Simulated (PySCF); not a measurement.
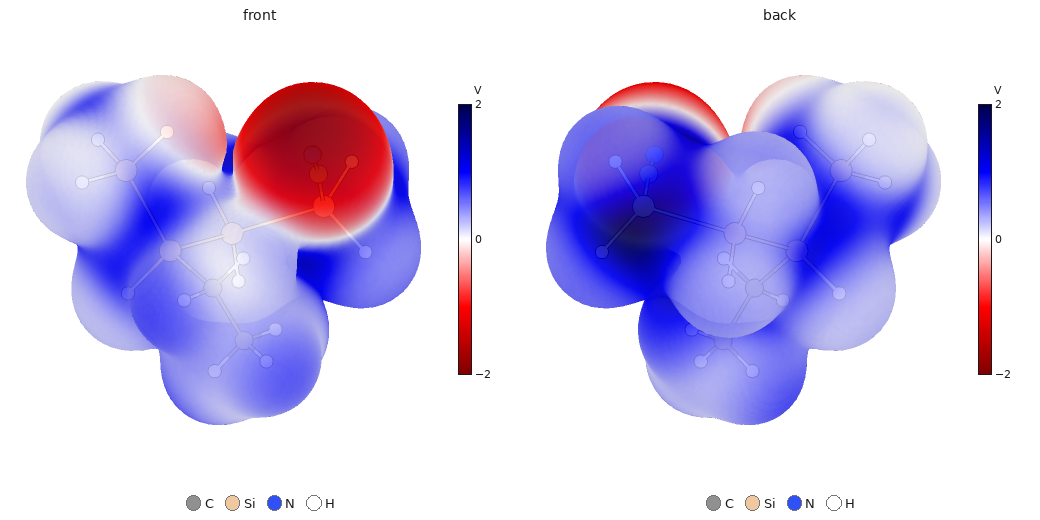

The picture shows: C3H13NSi4. The electrostatic potential painted on the density surface at 0.002 e/bohr³, seen from the front and from behind; the colour scale runs from red (negative) to blue (positive).

Geometry: GFN2-xTB.

Computed with PySCF, PBE0/pcSseg-1, SCF density, gas phase, non-relativistic.

```xyz
21

C    -2.2053   -1.0853    0.4052
C    -1.5317    0.2534    0.6759
Si   -0.5499    0.9299   -0.8222
Si    0.4590    2.9449   -0.2635
Si    0.9213   -0.7488   -1.5210
Si    1.9217   -1.9845    0.1750
C     1.9114   -0.8946    1.6913
N     1.8727   -0.1799    2.5874
H    -2.7814   -1.4146    1.2688
H    -2.8814   -1.0099   -0.4444
H    -1.4647   -1.8529    0.1826
H    -2.2940    0.9783    0.9668
H    -0.8644    0.1504    1.5341
H    -1.5645    1.1170   -1.8870
H     1.3023    3.3895   -1.3776
H    -0.4767    4.0391    0.0068
H     1.3217    2.8040    0.9076
H     2.0135   -0.1528   -2.3111
H     0.3370   -1.7343   -2.4491
H     3.3371   -2.3471    0.0460
H     1.2073   -3.1850    0.6277
```

Question: Which sites attract a positive test charge, and which a negative one?

Answer: A positive charge is drawn to the negative regions and a negative charge to the positive ones. The most negative region (about −1.8 V, or −42 kcal/mol for a unit charge) lies over N8, the most positive (about +1.8 V, or +42 kcal/mol for a unit charge) over Si6. N8 is a likely acceptor of a hydrogen bond.

The PBE0/pcSseg-1 NMR shielding run behind this (21 atoms in its input) needed 72 s (wall time) on one thread of Arm Neoverse V2, with a peak memory of 1 GiB. The host was shared with other jobs, which can slow a run.
